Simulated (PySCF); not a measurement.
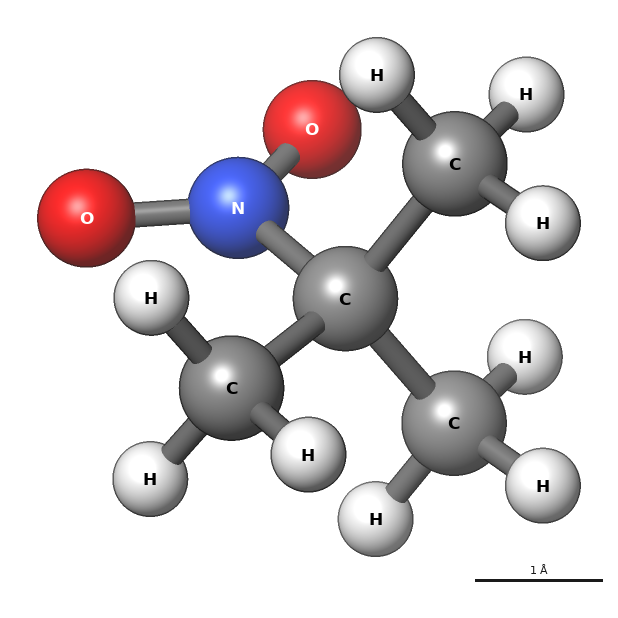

Every bond is drawn as one stick, whatever its order.

The geometry was computed by an optimisation with GFN2-xTB. No frequency run is at hand to confirm it as a minimum.

> Which formula does it have?

C4H9NO2, 16 atoms: 4 carbon, 9 hydrogen, 1 nitrogen and 2 oxygen.

> Give the symmetry (Schoenflies symbol).

Cs.

> How many bonds of each kind are drawn?

9 C–H, 3 C–C, 2 N–O, 1 C–N.

The parts below concern this one geometry. Atoms keep their numbers from picture to picture.

## Geometry

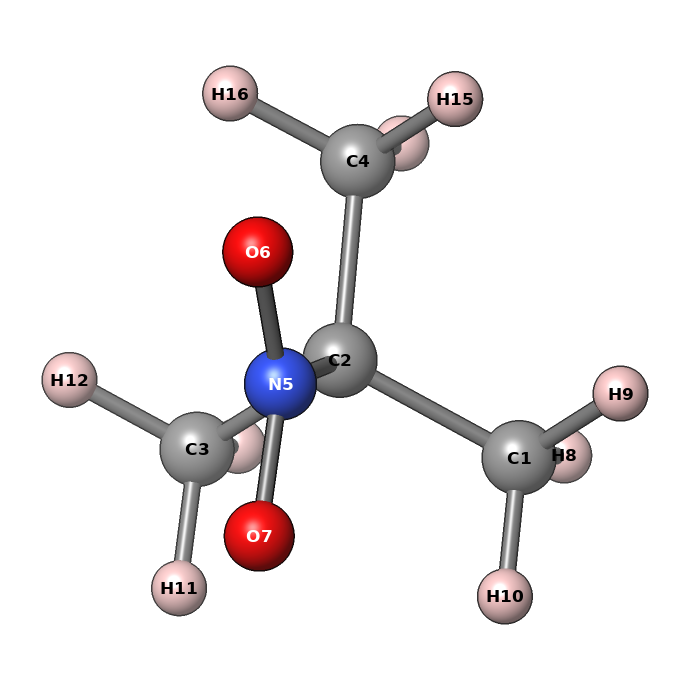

C2 lies behind N5. The molecule seen a little off the N5–C2 bond, N5 in front. Depth is shown by fading: the farther an atom, the more it takes the colour of the background. No frequency run is at hand to confirm it as a minimum.

> What is the torsion angle O6–N5–C2–C1? The sign is positive where the front bond must turn clockwise to cover the back bond.

120°, anticlinal.

## Spin–spin coupling

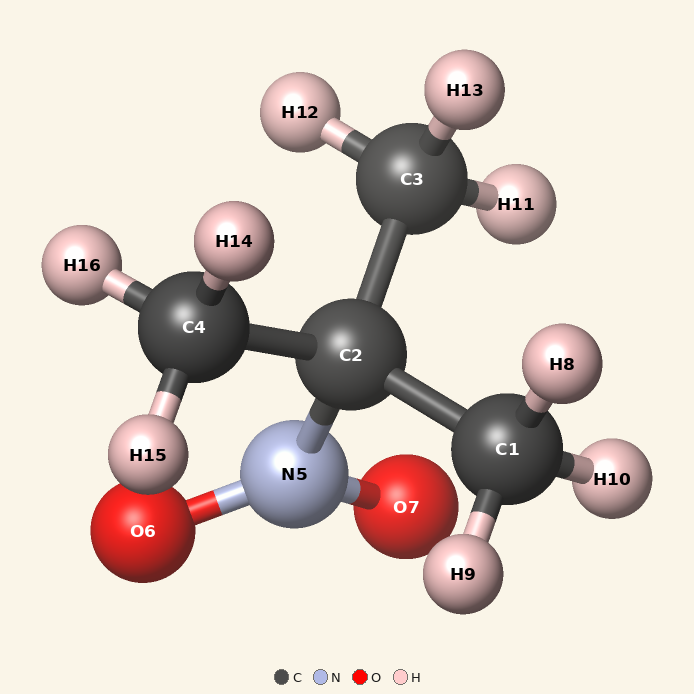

No frequency run is at hand to confirm it as a minimum. Method: B3LYP/pcJ-1 indirect spin-spin coupling, non-relativistic, gas phase (PySCF 2.14.0). Isotopes: 13C, 1H, 15N, 17O.

Give the spin–spin coupling constants of these pairs, with the number of bonds between them: N5/H12, N5/H10, N5/H9, N5/H11, N5/H8.

| pair | bonds apart | J (Hz) |
| --- | --- | --- |
| N5, H12 | 3 | −0.9 |
| N5, H10 | 3 | −1.1 |
| N5, H9 | 3 | −0.9 |
| N5, H11 | 3 | −1.0 |
| N5, H8 | 3 | −5.9 |

## Quadrupole coupling

No frequency run is at hand to confirm it as a minimum. Electric field gradients from the ground-state density, B3LYP/pcJ-1 (PySCF 2.14.0), non-relativistic apart from any core potentials.

Give the largest field-gradient component, the quadrupole coupling constant and the asymmetry for 14N at N5 (Q = 20.44 mb), 17O at O6 (Q = −25.6 mb), 17O at O7 (Q = −25.6 mb), 2H at H8 (Q = 2.86 mb), 2H at H9 (Q = 2.86 mb).

```csv
atom,V_zz (a.u.),e²qQ/h (MHz),η
N5,−0.366,−1.76,0.34
O6,−2.398,14.43,0.43
O7,−2.310,13.89,0.52
H8,0.304,0.204,0.04
H9,0.300,0.201,0.04
```

## Electronic properties

No frequency run is at hand to confirm it as a minimum. Properties computed with B3LYP/pcJ-1, gas phase (PySCF 2.14.0).

Computed properties:

- dipole moment: 3.70 D
- HOMO energy (Kohn–Sham orbital): −8.14 eV
- LUMO energy (Kohn–Sham orbital): −1.83 eV
- HOMO–LUMO gap: 6.31 eV

Time and hardware: the B3LYP/pcJ-1 indirect spin-spin coupling run behind this (16 atoms in its input) needed 79 s of wall time on one thread (processor not recorded).
